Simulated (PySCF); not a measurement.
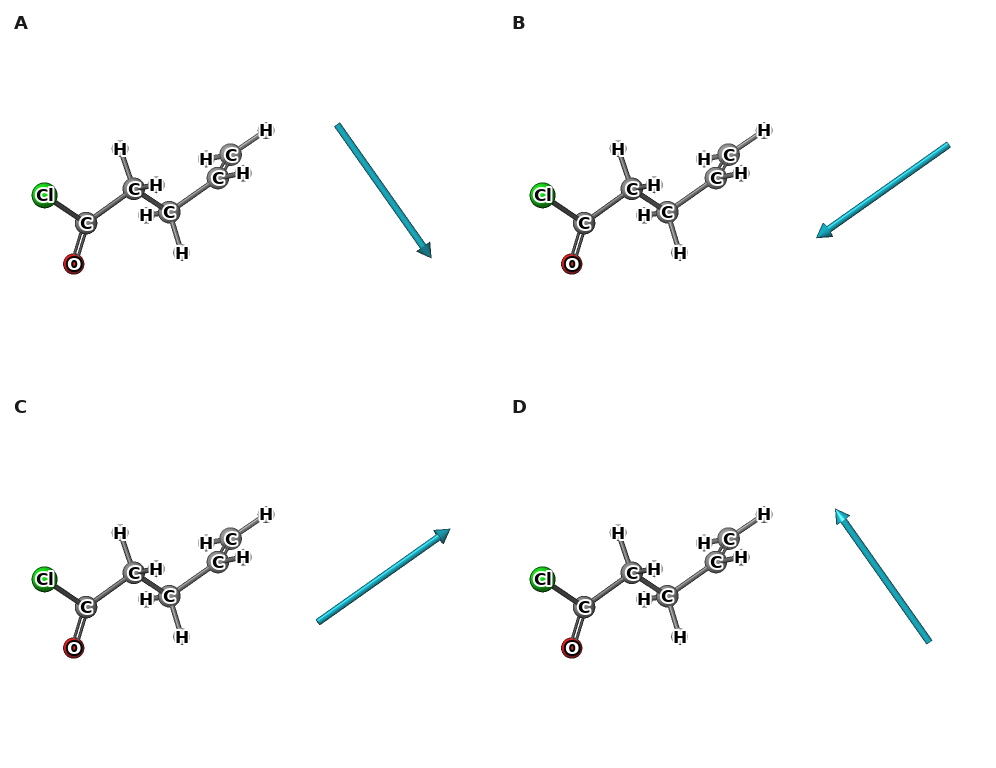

The same molecule four times, each with an arrow. The computed structure is the end point of a GFN2-xTB optimisation. No frequency run is at hand to confirm it as a minimum. Level of theory: B3LYP/def2-SVPD, gas phase (PySCF 2.14.0).

### Which arrow points along the dipole moment, from the negative to the positive end?

C. The dipole moment is 2.75 D.

Run time: the TDDFT B3LYP/def2-SVPD run behind this (14 atoms in its input) needed 82 s (wall time) on one thread (processor not recorded).
